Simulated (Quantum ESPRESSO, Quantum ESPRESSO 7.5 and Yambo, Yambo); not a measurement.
# PtS2 (1T monolayer): Bethe-Salpeter spectra with Yambo

Wanted: excitons and ε₂ of PtS2 (1T monolayer), with cost.

Method: PBE and many-body steps on it, plane waves, in Quantum ESPRESSO 7.5 and Yambo 5.3.0.

**1. The structure**

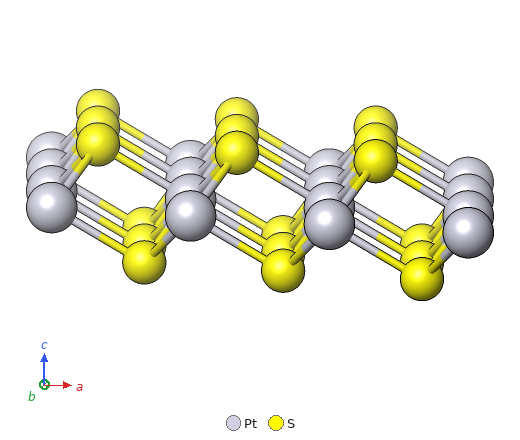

The starting structure, seen nearly edge on (platinum light grey, sulfur yellow). 3×3×1 cells are drawn. Some periodic images of atoms are drawn too.

The cell holds 3 atoms: 1 Pt and 2 S. Its edges and angles: a = 3.574 Å, b = 3.574 Å, c = 15.000 Å, α = 90.0°, β = 90.0°, γ = 120.0°. Vacuum lies along c.

The structure was relaxed with PBE. The runs that relaxed it are not among those shown. Spin-orbit coupling is left out unless a step names it.

**2. Empty states on the mesh, 6×6×1 mesh, 92 bands**

This step: Quantum ESPRESSO 7.5; DFT, PBE, plane waves, norm-conserving pseudopotentials.

The sums over transitions need many empty states on a uniform mesh; this step solves for them.

File pw.in:

```
&control
  calculation = 'nscf'
  prefix = 'x'
  outdir = 'o'
  pseudo_dir = 'pseudo'
/
&system
  ibrav = 0
  nat = 3
  ntyp = 2
  ecutwfc = 76.0
  nbnd = 92
  force_symmorphic = .true.
/
&electrons
  conv_thr = 1e-9
  electron_maxstep = 80
  diago_full_acc = .true.
  diago_thr_init = 5e-6
/
ATOMIC_SPECIES
  Pt 195.08 Pt.upf
  S 32.06 S.upf
CELL_PARAMETERS angstrom
  3.5735305101 -0.0000000000 0.0000000000
  -1.7867652550 3.0947682029 0.0000000000
  0.0000000000 0.0000000000 15.0000000000
ATOMIC_POSITIONS crystal
  Pt 0.0000000000 0.0000000000 0.5000000000
  S 0.3333333333 0.6666666667 0.5818569087
  S 0.6666666667 0.3333333333 0.4181430913
K_POINTS automatic
  6 6 1 0 0 0
```

Started as:

```console
$ OMP_NUM_THREADS=1 mpirun -n 8 pw.x -nk 4 -in pw.in > pw.out
```

The log of the run:

```text
Program PWSCF v.7.5 starts

     This program is part of the open-source Quantum ESPRESSO suite
     for quantum simulation of materials; please cite
         "P. Giannozzi et al., J. Phys.:Condens. Matter 21 395502 (2009);
         "P. Giannozzi et al., J. Phys.:Condens. Matter 29 465901 (2017);
         "P. Giannozzi et al., J. Chem. Phys. 152 154105 (2020);
     in publications or presentations arising from this work. More details at

     Atomic positions and unit cell read from directory:
     o/x.save/

     Message from routine setup:
[...]
k = 0.0000 0.3849 0.0000 ( 12540 PWs)   bands (ev):

[...]
29.2747  29.2888  29.5043  29.5060  30.0552  30.8745  31.0773  31.2221
    31.4941  31.9095  32.1594  32.4025  32.5825  32.9871  33.2268  33.6141
    34.0010  34.0715  34.3192  34.7382

          k = 0.0000-0.5774 0.0000 ( 12518 PWs)   bands (ev):

     [... further k-points ...]

     highest occupied, lowest unoccupied level (ev):    -0.8916    1.1476

     XML data file, pseudopotentials, collected wavefunctions

=------------------------------------------------------------------------------=
   JOB DONE.
=------------------------------------------------------------------------------=
```

Run time: 37 s. Hardware: 8 MPI ranks of Arm Neoverse V1, shared host; peak memory 0.85 GiB.

Numbers from this step:

- gap: 2.039 eV
- k of the valence top: 0.1667, 0.1667, 0
- k of the conduction bottom: 0, 0.1667, 0
- least direct gap: 2.065 eV
- k points computed: 7
- lowest point of the top converged band, above the valence top: 33.73 eV

On this mesh the gap is 2.039 eV.

The density comes from a self-consistent run that is not shown.

**3. Conversion and set-up**

This step: Yambo 5.3.0; conversion and set-up on PBE, plane waves, norm-conserving pseudopotentials.

The states are converted to the many-body program's format and the q mesh is built.

Started as:

```console
$ (cd o/x.save; p2y > p2y.log; mv SAVE ../..); yambo > setup.log
```

The log of the run:

```text
 Yambo, version 5.3.0

 [02] CORE Variables Setup
 =========================

  [02.01] Unit cells
  ==================

  Cell kind             :  HCP
  Atoms in the cell     :  Pt  S
  number of Pt atoms    :  1
  number of S  atoms    :  2

  List of atomic masses
  Mass of Pt    :  195.0800
  Mass of S     :  32.06000

  List of atomic coordinates    : [cc]
  Pt1       :   0.00000   0.00000  14.17295  order 1
  S1       : -0.27466E-09   3.8988       16.493      order 2
  S2       :   3.37650   1.94942  11.85264  order 3

[...]
BZ  Q-points                                      :   36

 K/Q-points units:
 rlu = crystal or reduced units; cc = cartesian coordinates; iku = interal k-units

 Q [1]          [rlu]:  0.000000  0.000000  0.000000
 Q [2]          [rlu]:  0.14930E-16  0.16667       0.0000
 Q [3]          [rlu]:  0.29860E-16  0.33333       0.0000
 Q [4]          [rlu]: -0.44790E-16 -0.50000       0.0000
 Q [5]          [rlu]:  0.166667  0.166667  0.000000
 Q [6]          [rlu]:  0.166667  0.333333  0.000000
 Q [7]          [rlu]:  0.333333  0.333333  0.000000

  [03.01] X indexes
  =================

   [03.01.01] Sigma indexes
   ========================

 [06] Game Over & Game summary
```

**4. Screening and self-energy, 6×6×1 mesh, 92 bands, screening to 108.8 eV**

Now the one-shot GW correction: screening in the RPA, then the self-energy of the levels asked for.

This step: G0W0 on PBE, plane waves, norm-conserving pseudopotentials.

File gw1.in:

```
HF_and_locXC
gw0
dyson
ppa
em1d
rim_cut
rim_w
RandQpts= 3000000
RandGvec= 100 RL
CUTGeo= "slab z"
RandGvecW= 9 RL
EXXRLvcs= 76 Ry
VXCRLvcs= 304 Ry
Chimod= "HARTREE"
% BndsRnXp
 1 | 92 |
%
NGsBlkXp= 8 Ry
% LongDrXp
 1 | 1 | 0 |
%
% GbndRnge
 1 | 92 |
%
DysSolver= "n"
ExtendOut
PPAPntXp= 27.21138 eV
% QPkrange
 5 | 5 | 14 | 17 |
 2 | 2 | 14 | 17 |
 1 | 1 | 14 | 17 |
%
```

Started as:

```console
$ OMP_NUM_THREADS=2 mpirun -n 4 yambo -F gw1.in -J gw1 -C gw1 > gw1.log
```

The log of the run:

```text
 Yambo, version 5.3.0

 [02] CORE Variables Setup
 =========================

  [... cell, symmetries and grids as in the set-up ...]

  [02.05] Energies & Occupations
  ==============================

  [X] === General ===
  [X] Electronic Temperature                        :  0.000000  0.000000 [eV K]
  [X] Bosonic    Temperature                        :  0.000000  0.000000 [eV K]
  [X] Finite Temperature mode                       : no
  [X] El. density                                   :  0.18084E+24 [cm-3]
[...]
QP @ state[ 1 ] b range                          :  14  17
  QP @ state[ 2 ] K range                          :   5   5
  QP @ state[ 2 ] b range                          :  14  17
  GF energies kind                                 : Perdew, Burke & Ernzerhof(X)+Perdew, Burke & Ernzerhof(C)
  GF WF`s kind                                     : Perdew, Burke & Ernzerhof(X)+Perdew, Burke & Ernzerhof(C)
  Xs energies kind                                 : Perdew, Burke & Ernzerhof(X)+Perdew, Burke & Ernzerhof(C)
  Xs WF`s kind                                     : Perdew, Burke & Ernzerhof(X)+Perdew, Burke & Ernzerhof(C)

 [14] Game Over & Game summary
```

Hardware: 4 MPI ranks.

Numbers from this step:

| Property | Result |
| --- | --- |
| G0W0 gap on the points computed | 3.275 eV |
| starting gap on the mesh | 2.039 eV |
| k of the valence top | 0, 0.1667, 0 |
| k of the conduction bottom | 0, 0.1667, 0 |
| least direct G0W0 gap on the computed points | 3.275 eV |

The gap on the mesh goes from 2.04 eV to 3.27 eV, a correction of +1.24 eV.

The gap opens by 1.235 eV; the next steps shift the empty bands rigidly by 1.210 eV, the correction at the start's least direct gap.

**5. Empty states on the mesh, 6×6×1 mesh, 34 bands**

This step: Quantum ESPRESSO 7.5; DFT, PBE, plane waves, norm-conserving pseudopotentials.

Edit pw.in of step 2 so:

```diff
@@ -11,3 +11,3 @@
   ecutwfc = 76.0
-  nbnd = 92
+  nbnd = 34
   force_symmorphic = .true.
```

Started as:

```console
$ OMP_NUM_THREADS=1 mpirun -n 8 pw.x -nk 4 -in pw.in > pw.out
```

The log of the run:

```text
[banner, memory and clock lines left out]
Program PWSCF v.7.5 starts

     Atomic positions and unit cell read from directory:
     o/x.save/

     Message from routine setup:
     using ibrav=0 with symmetry is DISCOURAGED, use correct ibrav instead

     bravais-lattice index     =            0
     lattice parameter (alat)  =       6.7530  a.u.
     unit-cell volume          =    1119.4726 (a.u.)^3
     number of atoms/cell      =            3
     number of atomic types    =            2
     number of electrons       =        30.00
[...]
14.4152  14.4152

          k = 0.0000 0.1925 0.0000 ( 12560 PWs)   bands (ev):

[...]
15.1025  15.2229

          k = 0.0000 0.3849 0.0000 ( 12540 PWs)   bands (ev):

[...]
1.9344   4.8123   6.4114   6.6869   6.9889   8.1873   8.9539   9.4686
     9.7574   9.9974  10.7713  11.2127  11.9617  12.1377  12.5777  12.9642
    13.0096  14.0932

          k = 0.0000-0.5774 0.0000 ( 12518 PWs)   bands (ev):

     [... further k-points ...]

     highest occupied, lowest unoccupied level (ev):    -0.8916    1.1476

     XML data file, pseudopotentials, collected wavefunctions
```

It took 27 s on 8 MPI ranks; peak memory 0.61 GiB; 2 min of CPU time.

This step gave:

| Item | Value |
| --- | --- |
| gap | 2.039 eV |
| k of the valence top | 0.1667, 0.1667, 0 |
| k of the conduction bottom | 0, 0.1667, 0 |
| least direct gap | 2.065 eV |
| k points computed | 7 |
| lowest point of the top converged band, above the valence top | 13.53 eV |

On this mesh the gap is 2.039 eV.

**6. Conversion and set-up**

This step: Yambo 5.3.0; conversion and set-up on PBE, plane waves, norm-conserving pseudopotentials.

Started as:

```console
$ (cd o/x.save; p2y > p2y.log; mv SAVE ../..); yambo > setup.log
```

The log of the run:

```text
 Yambo, version 5.3.0

 [02] CORE Variables Setup
 =========================

  [02.01] Unit cells
  ==================

  Cell kind             :  HCP
  Atoms in the cell     :  Pt  S
  number of Pt atoms    :  1
  number of S  atoms    :  2

  List of atomic masses
  Mass of Pt    :  195.0800
  Mass of S     :  32.06000

  List of atomic coordinates    : [cc]
  Pt1       :   0.00000   0.00000  14.17295  order 1
  S1       : -0.27466E-09   3.8988       16.493      order 2
  S2       :   3.37650   1.94942  11.85264  order 3

[...]
BZ  Q-points                                      :   36

 K/Q-points units:
 rlu = crystal or reduced units; cc = cartesian coordinates; iku = interal k-units

 Q [1]          [rlu]:  0.000000  0.000000  0.000000
 Q [2]          [rlu]:  0.14930E-16  0.16667       0.0000
 Q [3]          [rlu]:  0.29860E-16  0.33333       0.0000
 Q [4]          [rlu]: -0.44790E-16 -0.50000       0.0000
 Q [5]          [rlu]:  0.166667  0.166667  0.000000
 Q [6]          [rlu]:  0.166667  0.333333  0.000000
 Q [7]          [rlu]:  0.333333  0.333333  0.000000

  [03.01] X indexes
  =================

   [03.01.01] Sigma indexes
   ========================

 [06] Game Over & Game summary
```

[end of part 1 of 3]

[Paths, hosts, dates, memory and timing lines, banners, echoed tables and standing remarks are left out of the program output.]

[Logs are printed without paths, hosts, clocks, repeated set-up lines and the standing remarks that a program may print on its own settings, such as how far it seeks lower states.]

[Runs of the session that timed out or met a known fault of the program may be left out.]

[Hosts, paths, dates, database ids (printed as entryN), source tags and the programs' standing remarks are cut or masked in the printed files.]
